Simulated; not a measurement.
# Hybrid functionals on random alloy of the polar orthorhombic (Pca2_1) HfO2-TiO2 line, x = 0.0625 (96 atoms), part 2 of 3

What does exact exchange change in random alloy of the polar orthorhombic (Pca2_1) HfO2-TiO2 line, x = 0.0625 (96 atoms)?

Kohn-Sham DFT, PBE, PAW (set soft_2), plane waves.

The cell: 30 Hf, 64 O and 2 Ti. The host structure and its lattice constant were typed by rule, without a check against the phase diagram. The Brillouin zone is sampled at Γ only, in a cell whose shortest periodic width is 10 Å. The levels lack spin–orbit coupling.

So far. Step 2 (Plane-wave single point): The r.m.s. force component of 0.51 eV/Å and the pressure of 4.3 GPa set the scale for the differences below.

**3. Functional HSE06**

HSE06 mixes in a quarter of exact exchange at short range, which counters self-interaction, at a higher cost.

This step: Kohn-Sham DFT, HSE06, PAW (set soft_2), plane waves.

The input, input.yaml:

```yaml
crystal:
  lattice:
    - [10.5068, 0.0, 0.0]
    - [0.0, 10.06819, 0.0]
    - [0.0, 0.0, 10.128]
  atoms:
    [... the 96 atom lines of step 2 ...]
kpoints:
  mp_grid: { grid: [1, 1, 1] }
hamiltonian:
  xc: hse06
scf:
  occupations: { method: fixed }
output:
  forces: true
  stress: true
  populations: true
  dos:
    method: { smearing: { sigma: 0.08 } }
    de: 0.1
    projected: { site_lists: { Hf: [Hf], O: [O], Ti: [Ti] } }
  eigenvalues: true
```

Command:

```console
dft run input.yaml --threads 4 --pin off --max-ram 8192MiB --backend cpu --events-out ev --progress --plain --runs-dir out
```

Numbers of over 12 decimals in the logs are rounded to 6 here.

Output:

```text
Warning: output.stress: scf.convergence.dr2_threshold = 1e-7 eV (the SCF's general default) is looser than the 1.6e-9 eV advised for a printed stress (1e-10 eV for each atom of the cell: 96, of which 16 are counted). What an SCF threshold leaves in a stress goes as its square root, and in the free energy as the threshold itself, and one threshold admits the most on a small cell: [...]
Warning: output.stress: scf.exx.energy_threshold = 1e-6 eV is looser than the 1.6e-7 eV advised for a stress under a hybrid functional (1e-8 eV for each atom of the cell: 96, of which 16 are counted). Every SCF of the exchange loop can meet its threshold on dr2 while the loop round them stops early: [...]
exact exchange: scf.exx.singularity resolves to wigner_seitz, which cuts the screened interaction at the faces of the exchange supercell's Wigner-Seitz cell, so that each pair interacts once, at the shortest of its separations (the periodic images that this leaves out come, [...]
[...]
davidson cushion auto → on  (no smearing: the cushion is to keep the highest requested band from converging to the state above it; pin scf.eigensolver.cushion to override)
Crystal: 96 atoms, lattice volume = 1071.385 Å³
Basis set: ecut = 420 eV, 20955 PW (Γ), exchange–correlation on 144×144×144 points (8 copies of the dense FFT grid, shifted against one another)
Bands: 713, of which v1, the nominal top of the filled ones, is band 594 counted from 1 (593 counted from 0)
Symmetry: 1 space group operations
[...]
k-points: 1
[...]
SCF iter   1: F=—  HF=-513122.148913 eV  |F-HF|=—  |Δ(HF+E_count)|=         —  Δρ=5.77e-3  dr2=7.28e-1  ethr=1.77e-3  ⟨swp⟩=6.0  Hψ=2939  notcnv=0
[...]
SCF iter   6: F=—  HF=-513122.058279 eV  |F-HF|=—  |Δ(HF+E_count)|=   5.35e-6  Δρ=2.91e-4  dr2=1.25e-3  ethr=2.87e-7  ⟨swp⟩=4.0  Hψ=1683  notcnv=0
SCF iter   7: F=-513122.058111 eV  HF=-513122.058211 eV  |F-HF|=9.93e-5  |Δ(HF+E_count)|=   6.84e-5  Δρ=1.25e-4  dr2=1.60e-4  ethr=1.05e-7  ⟨swp⟩=4.0  Hψ=1595  notcnv=0
SCF 1 stopped early in 7 iterations: F = -513122.058111 eV  dr2 = 1.60e-4
[...]
Exchange kernel: α = 0.2500, screened, ω = 0.2079 Å⁻¹, Wigner–Seitz truncation, v(0) = 916.5315 eV·Å³, q-mesh 1×1×1, nearest image of the exchange supercell L = 10.07 Å, pair-density grid 54×50×50, without the augmentation charges, whose exchange is taken in its separable form (sized by the pseudopotential files, [...]
Frozen-core exchange: fock
SCF iter   1: F=—  HF=-513127.488835 eV  |F-HF|=—  |Δ(HF+E_count)|=         —  Δρ=1.58e-2  dr2=3.86e0  ethr=1.34e-7  ⟨swp⟩=8.0  Hψ=4464  notcnv=0
[...]
SCF iter   8: F=—  HF=-513125.842837 eV  |F-HF|=—  |Δ(HF+E_count)|=   1.84e-3  Δρ=1.97e-4  dr2=5.04e-4  ethr=1.34e-7  ⟨swp⟩=4.0  Hψ=1864  notcnv=0
SCF iter   9: F=-513125.842693 eV  HF=-513125.842782 eV  |F-HF|=8.91e-5  |Δ(HF+E_count)|=   5.50e-5  Δρ=9.76e-5  dr2=2.05e-4  ethr=3.41e-8  ⟨swp⟩=4.0  Hψ=1675  notcnv=0
SCF 2 stopped early in 9 iterations: F = -513125.842693 eV  dr2 = 2.05e-4
  Residual-converged pass: ⟨swp⟩=4.0  Hψ=2381  notcnv=0  max |occ|·‖R‖ = 4.0e-6 eV (tolerance 6.7e-6 eV)  dr2=2.05e-4  dr2_onsite=1.22e-5  max |Δocc| = 0.0e0
[...]
hybrid outer 1: dexx = +6.355e-1 eV, tail = 1.56e-2 eV
[...]
Frozen-core exchange: fock
SCF iter   1: F=—  HF=-513125.813293 eV  |F-HF|=—  |Δ(HF+E_count)|=         —  Δρ=1.60e-4  dr2=2.20e-4  ethr=6.55e-6  ⟨swp⟩=3.0  Hψ=1570  notcnv=0
[...]
SCF iter   9: F=—  HF=-513125.813407 eV  |F-HF|=—  |Δ(HF+E_count)|=   6.26e-8  Δρ=1.68e-6  dr2=3.91e-8  ethr=1.27e-11 (applied; sched 1.00e-12)  ⟨swp⟩=11.0  Hψ=1861  notcnv=0
SCF iter  10: F=-513125.813407 eV  HF=-513125.813407 eV  |F-HF|=1.05e-9  |Δ(HF+E_count)|=   7.86e-9  Δρ=3.24e-7  dr2=1.07e-9  ethr=9.58e-12 (applied; sched 1.00e-12)  ⟨swp⟩=3.0  Hψ=1578  notcnv=0
SCF 3 converged in 10 iterations: F = -513125.813407 eV  dr2 = 1.07e-9
[...]
hybrid outer 2: dexx = +7.466e-5 eV, tail = 1.79e-6 eV, Δε = 1.56e-2 eV (about 4.02e-4 eV left of the loop's levels), ΔF = 1.57e-2 eV/Å (tail 3.07e-3)
[...]
Frozen-core exchange: fock
SCF iter   1: F=—  HF=-513125.813399 eV  |F-HF|=—  |Δ(HF+E_count)|=         —  Δρ=4.09e-6  dr2=1.73e-7  ethr=7.53e-10  ⟨swp⟩=9.0  Hψ=1750  notcnv=0
[...]
SCF iter   3: F=-513125.813399 eV  HF=-513125.813399 eV  |F-HF|=8.38e-9  |Δ(HF+E_count)|=   4.17e-8  Δρ=1.09e-6  dr2=1.01e-8  ethr=1.20e-11 (applied; sched 2.30e-12)  ⟨swp⟩=11.0  Hψ=1798  notcnv=0
SCF 4 converged in 3 iterations: F = -513125.813399 eV  dr2 = 1.01e-8
[...]
the search or the solves at the SCF's close seem to have found levels that the self-consistency loop had missed (the run counts 1). By its estimate they hold under 1e-12 electrons; where the run keeps them, the occupations were computed again with them
hybrid SCF converged: 3 outer / 22 inner (+7 warm-up), last move |dexx| = 5.44e-8 eV, tail = 2.71e-8 eV
Stability not checked: this state was not tested for a lower state beside it, because the functional holds exact exchange (a hybrid, or Hartree-Fock), whose exchange loop this test does not read (fock_operator; see scf.lower_state_search)
Free energy (F): -513125.813399 eV
Frozen-core exchange: fock
[...]
Internal energy: -513125.813399 eV  (E = F + TS)
E sigma→0 (E₀):  -513125.813399 eV
Fermi energy:    13.500212 eV
[...]
Σ components = -513125.813399   (vs F -513125.813399, Δ=0.00e0)
--- Forces (eV/Å), atoms counted from 1 ---
  atom   1  Hf    -0.82829489     0.50758640    -0.01911164
  atom   2  Hf     0.48940639    -0.84195733     1.58945873
  atom   3  Hf    -0.37919136     0.62557811    -0.84171195
  atom   4  Hf     0.26123743    -0.29222824     1.66009634
[...]
atom  96  O      0.69434329     0.86017463     0.61818612
  max |Σ_I F_I| component: 2.34e-4 eV/Å
--- Stress (GPa, compression-positive) ---
       -1.889377       0.202811       0.098846
        0.202811      -1.892356       0.247698
        0.098846       0.247698      -1.306105
  P = ⅓ Tr σ = -1.6959 GPa (-16.959 kbar)
--- Band table (eV) ---
[...]
--- Löwdin populations: 96 sites ---
  site symbol       q [e]
     0     Hf     24.4236
     1     Hf     24.4270
     2     Hf     24.4228
[...]
95      O      6.7403
  spilling = 0.002872 (of n_electrons = 1188.000000)
```

Elapsed: 5.1 min, on 4 threads of AMD EPYC 9B45 (Zen 5), shared host; peak memory 5.7 GiB.

The program notes that the exchange threshold is loose for the stress and the SCF threshold is loose for the stress.

Forces differ from the reference by 68 meV/Å r.m.s., 13 % of their size; the pressure by -6.0 GPa and the gap by +1.5 eV. It took 5.1 min and 29 cycles; the reference's time can't be set against it, since the two runs asked for unlike analyses.

Numbers from this run:

```
free energy                                      : -513125.8134 eV
free energy per atom                             : -5345.0606 eV/atom
SCF cycles                                       : 29
pressure                                         : -1.696 GPa
r.m.s. force component                           : 0.549 eV/Å
longest force                                    : 2.121 eV/Å
Fermi energy                                     : 13.5 eV
gap (highest filled to lowest empty level) : 3.662 eV
spilling of the projection                       : 0.002872
```

Length of the force by element and coordination:

```
element  coordination  atoms  mean length of the force (eV/Å)  spread   least  most
     Hf           all     30                             1.03   0.468   0.172  1.86
      O           all     64                            0.732   0.432  0.0974  2.12
      O             3     32                            0.714   0.434  0.0974  1.88
      O             4     32                            0.750   0.429   0.310  2.12
     Ti           all      2                            0.977   0.164   0.813  1.14
```

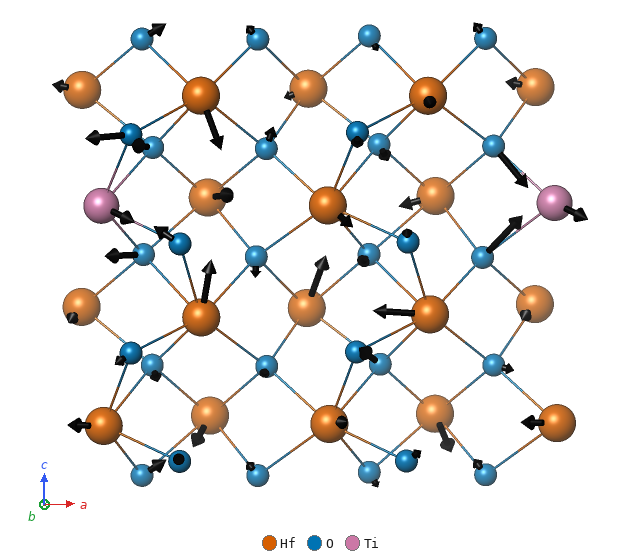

Forces as arrows; the longest in the cell is 2.12 eV/Å. Drawn is a slice 4 Å thick, seen along the normal of the ac plane.

Löwdin charges by element and coordination (they lack the spilled electrons, 0.036 e an atom on average):

```
element  coordination  atoms  mean charge (e)  spread   least    most
     Hf           all     30             1.57   0.008    1.55    1.59
      O           all     64           -0.736  0.0085  -0.757  -0.719
      O             3     32           -0.735  0.0092  -0.757  -0.719
      O             4     32           -0.737  0.0076  -0.751  -0.722
     Ti           all      2             1.64  0.0019    1.64    1.64
```

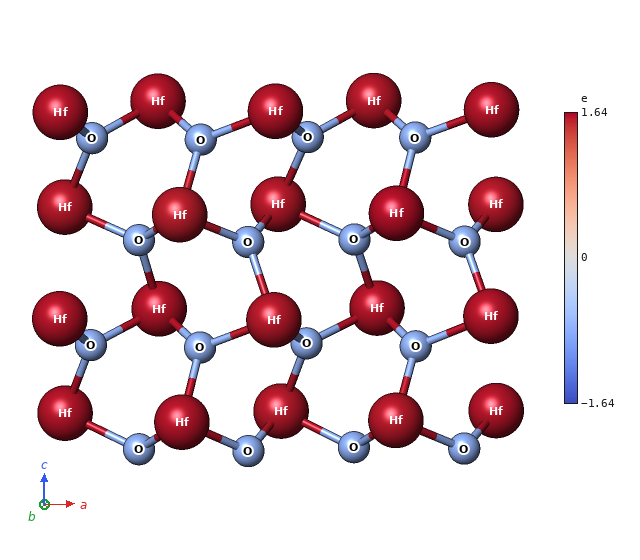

Atoms coloured by Löwdin charge. Drawn is a slice 4 Å thick, seen along the normal of the ac plane.

States in the cell by windows of 1 eV, zero at the Fermi level; the larger projections on atomic orbitals stand beside the total:

```
from (eV)  to (eV)  total   O p  Hf d   Hf f
      -14      -13  143.9   0.3   0.1  143.2
      -13      -12  276.1   0.6   0.2  274.6
      -12       -7    0.0   0.0   0.0    0.0
       -7       -6    1.4   0.9   0.3    0.0
       -6       -5   27.5  19.9   5.5    0.0
       -5       -4   84.3  61.0  18.3    0.1
       -4       -3   57.0  44.9   7.5    0.2
       -3       -2   70.2  59.7   6.7    0.2
       -2       -1   76.2  67.2   6.0    0.2
       -1        0   65.4  61.0   2.5    0.1
        0        1    2.0   1.9   0.0    0.0
        1        3    0.0   0.0   0.0    0.0
        3        4    7.1   0.7   0.3    0.0
        4        5    5.1   0.7   0.3    0.0
```

The curve was stored every 0.10 eV, coarse against its broadening of 0.08 eV, so these counts are rough.

With fixed occupations the program's Fermi level is the highest filled level; weight inside the gap is the broadening of levels at its edges.

Between -26 and -14 eV lie 128 more states.

The stored curve holds about 932 of the 1188 electrons; the rest, give or take the few that broadening carries across the Fermi level, lie in deeper levels below its range.

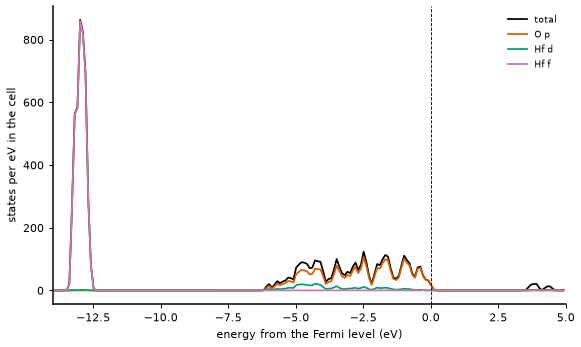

Total and projected density of states, with the broadening of the input.

The levels nearest the highest filled one (over half full), pooled over k-points and spins:

```
level less the highest filled one (eV)  occupation
                                -0.323           2
                                -0.227           2
                                -0.216           2
                                -0.115           2
                               -0.0938           2
                                     0           2
                                  3.66           0
                                  3.77           0
                                  3.87           0
                                  3.95           0
                                  4.28           0
                                  4.43           0
```

**4. Functional r2SCAN (500 eV)**

The meta-GGA r2SCAN uses the kinetic energy density as well as the density and its gradient. Besides, the cutoff goes from 420 to 500 eV.

This step: Kohn-Sham DFT, r2SCAN, PAW (set soft_2), plane waves.

Changes to input.yaml since step 3:

```diff
@@ -10,3 +10,3 @@
 hamiltonian:
-  xc: hse06
+  xc: r2scan
 scf:
```

Output:

```text
[...]
Crystal: 96 atoms, lattice volume = 1071.385 Å³
Basis set: ecut = 500 eV, 27255 PW (Γ), exchange–correlation on 320×300×300 points (64 copies of the dense FFT grid, shifted against one another)
Bands: 713, of which v1, the nominal top of the filled ones, is band 594 counted from 1 (593 counted from 0)
Symmetry: 1 space group operations
[...]
k-points: 1
[...]
SCF iter   1: F=—  HF=-513579.328913 eV  |F-HF|=—  |Δ(HF+E_count)|=         —  Δρ=1.58e-2  dr2=3.66e0  dr2_τ=6.77e0  ethr=1.77e-3  ⟨swp⟩=4.0  Hψ=1968  notcnv=0  defer=114
[...]
SCF iter  10: F=—  HF=-513580.468450 eV  |F-HF|=—  |Δ(HF+E_count)|=   1.59e-7  Δρ=7.47e-6  dr2=7.08e-7  dr2_τ=5.46e-8  ethr=2.84e-10  ⟨swp⟩=2.0  Hψ=1163  notcnv=0  defer=113
SCF iter  11: F=-513580.468450 eV  HF=-513580.468450 eV  |F-HF|=2.24e-8  |Δ(HF+E_count)|=   6.41e-8  Δρ=2.95e-6  dr2=8.62e-8  dr2_τ=1.42e-8  ethr=8.42e-12  ⟨swp⟩=11.0  Hψ=3395  notcnv=0
SCF 1 converged in 11 iterations: F = -513580.468450 eV  dr2 = 8.62e-8
[...]
SCF converged after 11 iterations
Free energy (F): -513580.468450 eV
[...]
Internal energy: -513580.468450 eV  (E = F + TS)
E sigma→0 (E₀):  -513580.468450 eV
Fermi energy:    14.203528 eV
[...]
Σ components = -513580.468450   (vs F -513580.468450, Δ=0.00e0)
--- Forces (eV/Å), atoms counted from 1 ---
  atom   1  Hf    -0.85137268     0.49230989    -0.06692023
  atom   2  Hf     0.50276712    -0.85508322     1.51771699
  atom   3  Hf    -0.40672400     0.58994985    -0.87138892
  atom   4  Hf     0.27720919    -0.26588770     1.59698065
[...]
atom  96  O      0.64541012     0.71687002     0.55355459
  max |Σ_I F_I| component: 4.52e-4 eV/Å
--- Stress (GPa, compression-positive) ---
       -1.555043       0.201319       0.102414
        0.201319      -1.728387       0.251961
        0.102415       0.251961      -1.105605
  P = ⅓ Tr σ = -1.4630 GPa (-14.630 kbar)
--- Band table (eV) ---
[...]
--- Löwdin populations: 96 sites ---
  site symbol       q [e]
     0     Hf     24.4750
     1     Hf     24.4784
     2     Hf     24.4748
[...]
95      O      6.7142
  spilling = 0.002647 (of n_electrons = 1188.000000)
```

Run time: 28 s. Hardware: 4 threads; peak memory 3.8 GiB.

Forces differ from the reference by 32 meV/Å r.m.s., 6.2 % of their size; the pressure by -5.8 GPa and the gap by +0.31 eV.

**5. Functional LDA**

LDA has no gradient correction and tends to overbind.

This step: Kohn-Sham DFT, LDA, PAW (set soft_2), plane waves.

Changes to input.yaml since step 4:

```diff
@@ -10,3 +10,3 @@
 hamiltonian:
-  xc: r2scan
+  xc: lda
 scf:
```

Output:

```text
[...]
Crystal: 96 atoms, lattice volume = 1071.385 Å³
Basis set: ecut = 420 eV, 20955 PW (Γ)
Bands: 713, of which v1, the nominal top of the filled ones, is band 594 counted from 1 (593 counted from 0)
Symmetry: 1 space group operations
[...]
k-points: 1
[...]
SCF iter   1: F=—  HF=-504920.437714 eV  |F-HF|=—  |Δ(HF+E_count)|=         —  Δρ=2.00e-2  dr2=4.18e0  ethr=1.77e-3  ⟨swp⟩=4.0  Hψ=1938  notcnv=0  defer=113
[...]
SCF iter  10: F=—  HF=-504919.374771 eV  |F-HF|=—  |Δ(HF+E_count)|=   1.18e-6  Δρ=7.10e-6  dr2=5.98e-7  ethr=6.74e-10  ⟨swp⟩=2.0  Hψ=1164  notcnv=0  defer=113
SCF iter  11: F=-504919.374771 eV  HF=-504919.374771 eV  |F-HF|=9.84e-9  |Δ(HF+E_count)|=   3.55e-8  Δρ=2.67e-6  dr2=6.69e-8  ethr=8.42e-12  ⟨swp⟩=11.0  Hψ=3359  notcnv=0
SCF 1 converged in 11 iterations: F = -504919.374771 eV  dr2 = 6.69e-8
[...]
SCF converged after 11 iterations
Free energy (F): -504919.374771 eV
[...]
Internal energy: -504919.374771 eV  (E = F + TS)
E sigma→0 (E₀):  -504919.374771 eV
Fermi energy:    14.178283 eV
[...]
Σ components = -504919.374771   (vs F -504919.374771, Δ=0.00e0)
--- Forces (eV/Å), atoms counted from 1 ---
  atom   1  Hf    -0.71726090     0.46278668    -0.09965355
  atom   2  Hf     0.39639302    -0.80598051     1.37573489
  atom   3  Hf    -0.30076767     0.54327397    -0.82477976
  atom   4  Hf     0.19306315    -0.23314844     1.44900892
[...]
atom  96  O      0.61282999     0.71586049     0.54167699
  max |Σ_I F_I| component: 2.57e-4 eV/Å
--- Stress (GPa, compression-positive) ---
       -9.826417       0.185951       0.093024
        0.185951     -10.153455       0.223885
        0.093024       0.223885      -9.424539
  P = ⅓ Tr σ = -9.8015 GPa (-98.015 kbar)
--- Band table (eV) ---
[...]
--- Löwdin populations: 96 sites ---
  site symbol       q [e]
     0     Hf     24.6281
     1     Hf     24.6309
     2     Hf     24.6274
[...]
95      O      6.6402
  spilling = 0.002608 (of n_electrons = 1188.000000)
```

The job ended after 14 s (4 threads; peak memory 2.1 GiB; 51 s of CPU time).

Forces differ from the reference by 61 meV/Å r.m.s., 12 % of their size; the pressure by -14 GPa and the gap by -0.061 eV.

**6. Functional PBEsol**

PBEsol restores the gradient expansion of exchange for slowly varying densities and usually gives shorter bonds in solids than PBE.

This step: Kohn-Sham DFT, PBEsol, PAW (set soft_2), plane waves.

Changes to input.yaml since step 5:

```diff
@@ -10,3 +10,3 @@
 hamiltonian:
-  xc: lda
+  xc: pbesol
 scf:
```

Output:

```text
[...]
Crystal: 96 atoms, lattice volume = 1071.385 Å³
Basis set: ecut = 420 eV, 20955 PW (Γ), exchange–correlation on 144×144×144 points (8 copies of the dense FFT grid, shifted against one another)
Bands: 713, of which v1, the nominal top of the filled ones, is band 594 counted from 1 (593 counted from 0)
Symmetry: 1 space group operations
[...]
k-points: 1
[...]
SCF iter   1: F=—  HF=-508953.854602 eV  |F-HF|=—  |Δ(HF+E_count)|=         —  Δρ=1.80e-2  dr2=3.19e0  ethr=1.77e-3  ⟨swp⟩=4.0  Hψ=1938  notcnv=0  defer=113
[...]
SCF iter  10: F=—  HF=-508953.052743 eV  |F-HF|=—  |Δ(HF+E_count)|=   5.86e-7  Δρ=4.97e-6  dr2=2.67e-7  ethr=3.69e-10  ⟨swp⟩=2.0  Hψ=1164  notcnv=0  defer=113
SCF iter  11: F=-508953.052743 eV  HF=-508953.052743 eV  |F-HF|=3.87e-8  |Δ(HF+E_count)|=   7.05e-8  Δρ=2.74e-6  dr2=8.46e-8  ethr=8.42e-12  ⟨swp⟩=12.0  Hψ=3350  notcnv=0
SCF 1 converged in 11 iterations: F = -508953.052743 eV  dr2 = 8.46e-8
[...]
SCF converged after 11 iterations
Free energy (F): -508953.052743 eV
[...]
Internal energy: -508953.052743 eV  (E = F + TS)
E sigma→0 (E₀):  -508953.052743 eV
Fermi energy:    14.426693 eV
[...]
Σ components = -508953.052743   (vs F -508953.052743, Δ=0.00e0)
--- Forces (eV/Å), atoms counted from 1 ---
  atom   1  Hf    -0.77173446     0.47345672    -0.09754189
  atom   2  Hf     0.42325248    -0.85128338     1.39970938
  atom   3  Hf    -0.34995876     0.52316975    -0.85534787
  atom   4  Hf     0.22837892    -0.22085955     1.46712615
[...]
atom  96  O      0.60723332     0.69118397     0.57334695
  max |Σ_I F_I| component: 3.79e-4 eV/Å
--- Stress (GPa, compression-positive) ---
       -3.479395       0.192172       0.098088
        0.192172      -3.634928       0.241501
        0.098088       0.241501      -3.109018
  P = ⅓ Tr σ = -3.4078 GPa (-34.078 kbar)
--- Band table (eV) ---
[...]
--- Löwdin populations: 96 sites ---
  site symbol       q [e]
     0     Hf     24.6036
     1     Hf     24.6066
     2     Hf     24.6031
[...]
95      O      6.6520
  spilling = 0.002629 (of n_electrons = 1188.000000)
```

The job ended after 13 s (4 threads; peak memory 2.2 GiB; 47 s of CPU time).

Forces differ from the reference by 33 meV/Å r.m.s., 6.4 % of their size; the pressure by -7.7 GPa and the gap by -0.013 eV.

**7. Cost against change**

Differences are against the plane-wave reference (Kohn-Sham DFT, PBE, PAW (set soft_2), plane waves), whose r.m.s. force component is 0.515 eV/Å. Times are for 4 threads of AMD EPYC 9B45 (Zen 5), shared host. The reference's time includes grids, which some other runs skip.

```
                       run  Δ force, r.m.s. (meV/Å)  share of r.m.s. force (%)  Δ pressure (GPa)  Δ gap (eV)  cycles     time  host memory (GiB)
                 reference                        -                          -                 -           -      11     30 s                2.2
          functional HSE06                     67.7                       13.2             -5.99        1.52      29  5.1 min                5.7
functional r2SCAN (500 eV)                     32.0                       6.21             -5.76       0.309      11     28 s                3.8
            functional LDA                     61.5                       11.9             -14.1     -0.0609      11     14 s                2.1
         functional PBEsol                     33.1                       6.42             -7.70     -0.0133      11     13 s                2.2
```

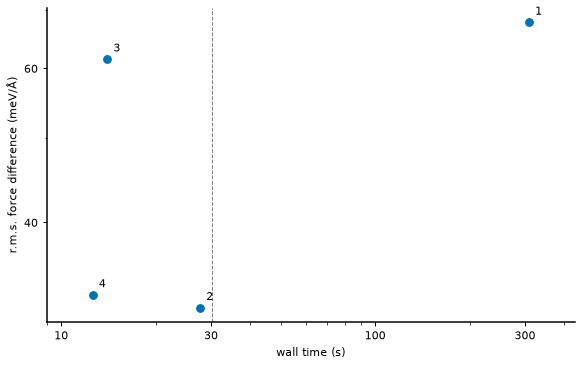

Force difference from the reference against wall time; the dashed line marks the reference's time. Points: 1 functional HSE06; 2 functional r2SCAN (500 eV); 3 functional LDA; 4 functional PBEsol.

(Continued in part 3 of 3.)

[Logs are printed without paths, hosts, clocks, repeated set-up lines and the standing remarks that a program may print on its own settings, such as how far it seeks lower states.]

[Hosts, paths, dates, database ids (printed as entryN), source tags and the programs' standing remarks are cut or masked in the printed files.]
